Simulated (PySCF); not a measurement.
# Al3H2O6 (charge −1): geometry relaxation

- system: Al3H2O6, charge −1, SMILES [O-][Al]1[O][Al]([OH])[O][Al]([OH])[O]1
- method: PBE0-D3(BJ)/def2-SVP geometry optimisation, gas phase (PySCF 2.14.0)

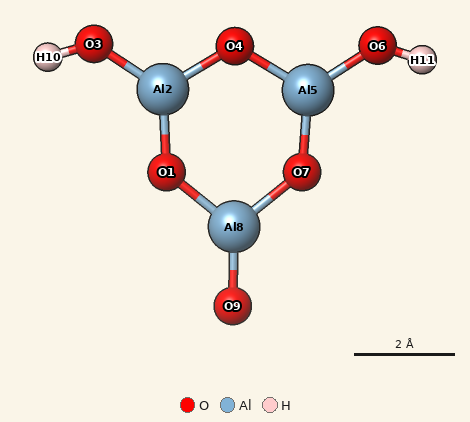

Fig. 1: The structure as given in the input (ball-and-stick view, seen on its broad side; atoms are numbered from 1 in the order of the input). Sticks mark near contacts. Bond lengths as drawn: Al–O 1.60 to 1.76 Å and H–O 0.94 to 0.97 Å.

The input:
```
{"job": {"xc": "PBE0", "basis": "def2-SVP", "d3": "d3bj", "grid": 2, "kind": "geom", "shake": 0.01}, "charge": -1, "multiplicity": 1}
O      0.194221    -0.661191     1.606086
Al     0.667312     0.871737     1.123904
O      1.398276     2.016144     2.084842
O      0.438112     1.313083    -0.497005
Al    -0.347528     0.184266    -1.537235
O     -0.583855     0.676953    -3.112940
O     -0.764504    -1.279155    -0.877004
Al    -0.596037    -1.958898     0.736799
O     -1.053431    -3.389964     1.299985
H      1.654552     1.985300     3.018770
H     -0.974431     0.213224    -3.835904
```

The first line tells a small driver script what to run in PySCF; the rest is the geometry in Å.

Run as:
```bash
OMP_NUM_THREADS=1 python <driver script> task.json out
```

Output:
```
step   0  E = -1178.94735720  max force = 0.029941
step   1  E = -1178.95349325  max force = 0.006895
step   2  E = -1178.95371990  max force = 0.001785
step   3  E = -1178.95375544  max force = 0.000923
step   4  E = -1178.95377316  max force = 0.001011
step   5  E = -1178.95377687  max force = 0.000614
step   6  E = -1178.95377649  max force = 0.000359
optimisation converged
```

Trajectory as extended XYZ (Å, eV, eV/Å), 7 frames, from step=0 to step=6:
```
11
Properties=species:S:1:pos:R:3:forces:R:3 step=0 energy=-32080.79163
O     0.1942   -0.6612    1.6061    0.2248   0.3152   0.4703
Al    0.6673    0.8717    1.1239   -0.3917  -1.0331  -0.3992
O     1.3983    2.0161    2.0848    0.8516   1.0934   1.5396
O     0.4381    1.3131   -0.4970   -0.2355   0.1182  -0.6719
Al   -0.3475    0.1843   -1.5372    0.5264   0.2536   1.1559
O    -0.5839    0.6770   -3.1129    0.1172   0.7924  -0.6977
O    -0.7645   -1.2792   -0.8770   -0.3315  -0.5063  -0.3182
Al   -0.5960   -1.9589    0.7368    0.1605   0.5535  -0.2330
O    -1.0534   -3.3900    1.3000   -0.3464  -1.0084   0.3197
H     1.6545    1.9853    3.0188   -0.2920  -0.1513  -0.7821
H    -0.9744    0.2132   -3.8359   -0.2835  -0.4271  -0.3834
11
Properties=species:S:1:pos:R:3:forces:R:3 step=1 energy=-32080.95860
O     0.2222   -0.6141    1.6238   -0.0739  -0.1014  -0.0591
Al    0.6968    0.9088    1.1066    0.0642   0.1398  -0.1016
O     1.4443    2.0734    2.1346   -0.1135  -0.0592  -0.3300
O     0.4492    1.3722   -0.5281    0.0578   0.0690   0.2057
Al   -0.3218    0.2309   -1.5370   -0.0824  -0.1337  -0.1679
O    -0.5798    0.7157   -3.1667    0.0173  -0.0051   0.0542
O    -0.7741   -1.2621   -0.9120    0.0147   0.0454   0.0401
Al   -0.5971   -1.9275    0.7317    0.0244   0.0339   0.0230
O    -1.0745   -3.3843    1.2918    0.0305   0.1186  -0.0443
H     1.5697    1.7629    3.0281    0.0745  -0.0560   0.3546
H    -1.0025    0.0957   -3.7626   -0.0137  -0.0515   0.0254
11
Properties=species:S:1:pos:R:3:forces:R:3 step=2 energy=-32080.96477
O     0.2244   -0.6086    1.6173   -0.0392  -0.0681  -0.0381
Al    0.7032    0.9136    1.1034    0.0418   0.0918   0.0007
O     1.4461    2.0574    2.1545   -0.0223  -0.0851   0.0147
O     0.4528    1.3862   -0.5261    0.0029   0.0097   0.0260
Al   -0.3175    0.2441   -1.5452   -0.0272  -0.0572  -0.0175
O    -0.5880    0.6992   -3.1788    0.0308   0.0525   0.0029
O    -0.7709   -1.2449   -0.9171    0.0037   0.0141   0.0131
Al   -0.5956   -1.9122    0.7224    0.0133   0.0290   0.0132
O    -1.0785   -3.3659    1.2782   -0.0019   0.0137  -0.0083
H     1.5695    1.7430    3.0542    0.0032   0.0369  -0.0392
H    -1.0130    0.0596   -3.7526   -0.0051  -0.0374   0.0324
11
Properties=species:S:1:pos:R:3:forces:R:3 step=3 energy=-32080.96574
O     0.2226   -0.6104    1.6121   -0.0079  -0.0073  -0.0195
Al    0.7038    0.9139    1.1031    0.0160   0.0251   0.0232
O     1.4488    2.0518    2.1561   -0.0038  -0.0475   0.0302
O     0.4507    1.3906   -0.5236   -0.0093  -0.0019  -0.0135
Al   -0.3183    0.2475   -1.5444    0.0056  -0.0156   0.0341
O    -0.5834    0.6997   -3.1784    0.0168   0.0474  -0.0342
O    -0.7740   -1.2406   -0.9187   -0.0117  -0.0001  -0.0135
Al   -0.5998   -1.9100    0.7183    0.0109   0.0114   0.0158
O    -1.0845   -3.3633    1.2714   -0.0114  -0.0113   0.0022
H     1.5742    1.7416    3.0568    0.0004   0.0273  -0.0395
H    -1.0078    0.0508   -3.7424   -0.0056  -0.0275   0.0147
11
Properties=species:S:1:pos:R:3:forces:R:3 step=4 energy=-32080.96622
O     0.2200   -0.6137    1.6063    0.0148   0.0301   0.0001
Al    0.7040    0.9130    1.1048   -0.0052  -0.0241   0.0199
O     1.4541    2.0446    2.1581    0.0066  -0.0019   0.0113
O     0.4470    1.3950   -0.5193   -0.0130  -0.0073  -0.0264
Al   -0.3199    0.2522   -1.5429    0.0253   0.0160   0.0520
O    -0.5748    0.7026   -3.1794    0.0009   0.0192  -0.0420
O    -0.7807   -1.2354   -0.9216   -0.0189  -0.0103  -0.0246
Al   -0.6065   -1.9087    0.7133   -0.0025  -0.0076   0.0117
O    -1.0962   -3.3615    1.2635   -0.0092  -0.0109   0.0039
H     1.5836    1.7411    3.0595    0.0020   0.0048  -0.0061
H    -0.9981    0.0423   -3.7319   -0.0009  -0.0080   0.0002
11
Properties=species:S:1:pos:R:3:forces:R:3 step=5 energy=-32080.96632
O     0.2183   -0.6160    1.6036    0.0128   0.0257   0.0069
Al    0.7039    0.9115    1.1070   -0.0085  -0.0273   0.0066
O     1.4592    2.0394    2.1597    0.0080   0.0142   0.0000
O     0.4440    1.3973   -0.5159   -0.0077  -0.0046  -0.0158
Al   -0.3211    0.2558   -1.5417    0.0213   0.0191   0.0316
O    -0.5673    0.7050   -3.1812   -0.0035  -0.0026  -0.0206
O    -0.7877   -1.2317   -0.9240   -0.0167  -0.0082  -0.0156
Al   -0.6134   -1.9077    0.7105   -0.0041  -0.0116   0.0021
O    -1.1063   -3.3603    1.2588   -0.0064  -0.0017   0.0030
H     1.5920    1.7396    3.0614    0.0020  -0.0061   0.0069
H    -0.9892    0.0386   -3.7281    0.0027   0.0031  -0.0049
11
Properties=species:S:1:pos:R:3:forces:R:3 step=6 energy=-32080.96631
O     0.2167   -0.6186    1.6015    0.0043   0.0055   0.0073
Al    0.7045    0.9092    1.1096   -0.0053  -0.0129  -0.0063
O     1.4656    2.0334    2.1619    0.0063   0.0171  -0.0061
O     0.4418    1.3990   -0.5121    0.0010   0.0008   0.0008
Al   -0.3220    0.2597   -1.5403    0.0068   0.0098  -0.0031
O    -0.5580    0.7073   -3.1834   -0.0026  -0.0185   0.0091
O    -0.7971   -1.2272   -0.9263   -0.0072  -0.0013   0.0005
Al   -0.6218   -1.9062    0.7078   -0.0075  -0.0047  -0.0066
O    -1.1201   -3.3576    1.2551   -0.0018   0.0061   0.0013
H     1.6014    1.7353    3.0635    0.0009  -0.0116   0.0094
H    -0.9784    0.0372   -3.7272    0.0051   0.0097  -0.0064
```

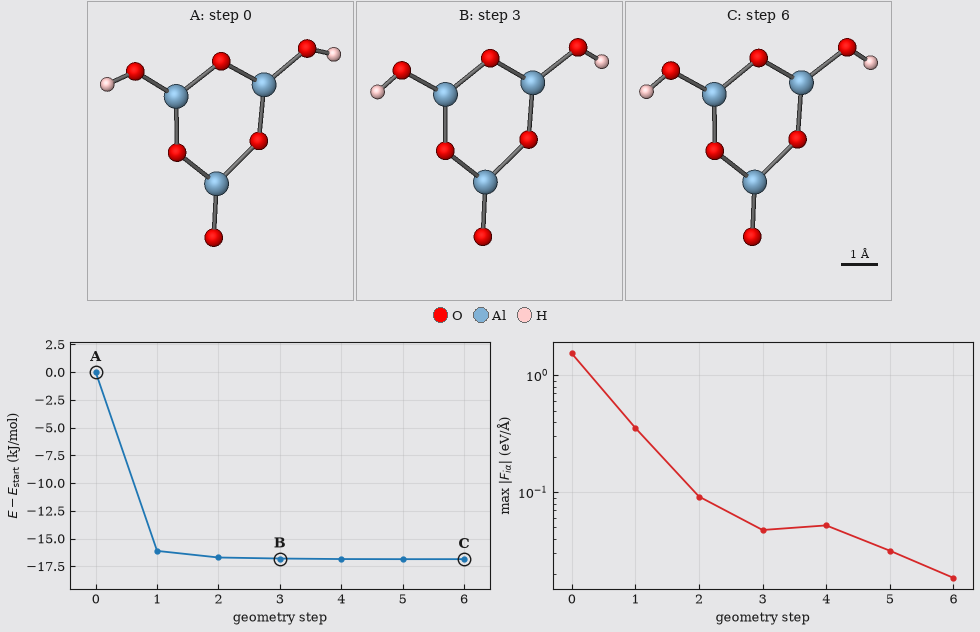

Fig. 2: Frames of the relaxation (ball-and-stick view, seen at a tilt) above the curves, on which the letters mark them (steps are counted from 0).

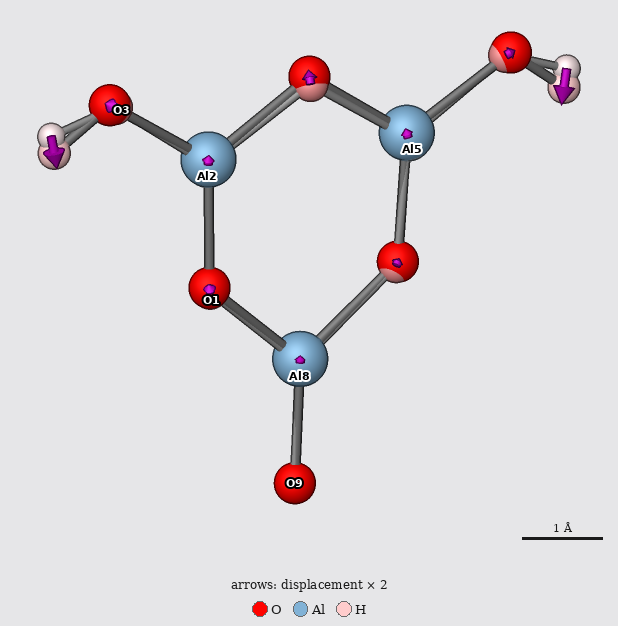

Fig. 3: Start (faint) and end (solid) with the displacements as pink arrows, magnified 2 times (ball-and-stick view, seen at a tilt). The two geometries are laid on each other by the best rigid fit. The energy falls by 16.9 kJ/mol in 6 geometry steps. The largest force component goes from 1.5 to 0.018 eV/Å. The largest move after the best rigid fit is that of H11, 0.24 Å. By element the largest moves are H 0.24 Å, O 0.10 Å, Al 0.06 Å. Distances before and after: Al2–O3 1.664 → 1.718 Å, Al5–O6 1.668 → 1.719 Å, O1–Al8 1.750 → 1.778 Å, Al8–O9 1.604 → 1.629 Å. Among the angles that change: Al2–O3–H10 130.6° → 115.8°, Al5–O6–H11 129.6° → 114.8°, O6–Al5–O7 126.9° → 122.8°. (Atoms are counted from 1 in the order of the input.)

Summary:

| quantity | value |
| --- | --- |
| outcome | converged |
| total energy | −1178.953776 hartree |
| point group | C2 |
| hardware | 1 CPU thread, shared host |
| wall time | 1.7 min |
| peak memory | 0.76 GiB |

Hardware used: one thread of Arm Neoverse V2. The machine was shared with other jobs.
